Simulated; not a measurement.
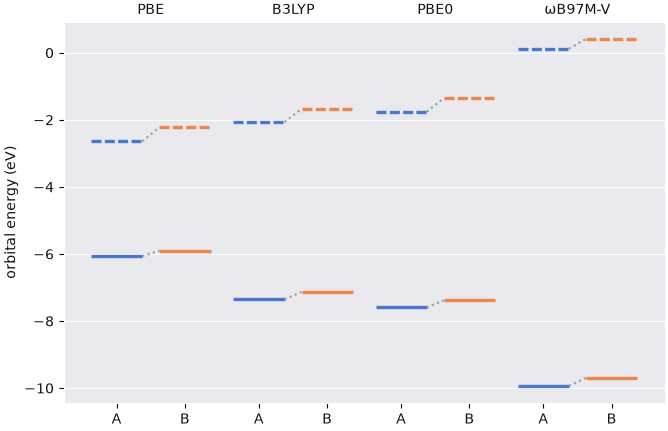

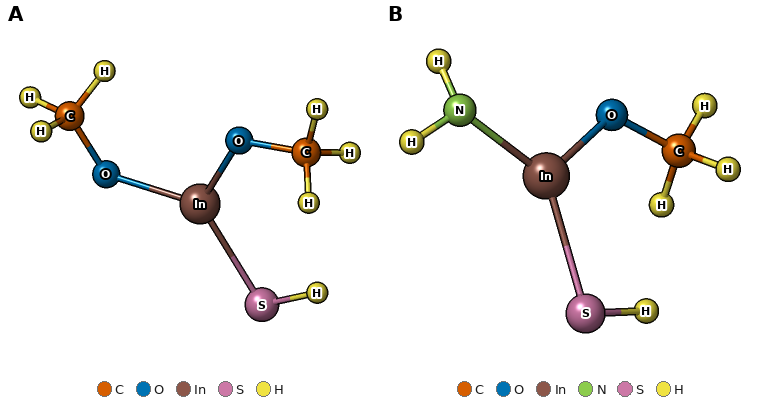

One change: A, C₂H₇InO₂S (SMILES C[O][In]([SH])[O]C), becomes B, CH₆InNOS (SMILES C[O][In]([NH2])[SH]). CH₃O (bound through O) on In is replaced by NH₂. HOMO (solid) and LUMO (dashed) computed in def2-TZVPP at PBE0-D4/def2-TZVP geometries, both minima by their frequencies, gas phase. Empty levels above zero depend strongly on the basis.

Q: What does the change do to HOMO and LUMO?

A: PBE: the HOMO rises by 0.16 eV, the LUMO rises by 0.42 eV, and the separation goes from 3.43 to 3.68 eV. B3LYP: the HOMO rises by 0.21 eV, the LUMO rises by 0.40 eV, and the separation goes from 5.28 to 5.47 eV. PBE0: the HOMO rises by 0.21 eV, the LUMO rises by 0.40 eV, and the separation goes from 5.84 to 6.03 eV. ωB97M-V: the HOMO rises by 0.24 eV, the LUMO rises by 0.29 eV, and the separation goes from 10.06 to 10.11 eV.

Q: Do the functionals agree on the effect?

A: They agree on the direction for both levels; the HOMO shift lies between 0.16 and 0.24 eV and the LUMO shift between 0.29 and 0.42 eV, while the separations themselves differ by up to 6.6 eV between functionals.

Note: core potentials past krypton; spin-orbit coupling is left out, and with In it can shift these values; one conformer of each flexible molecule.
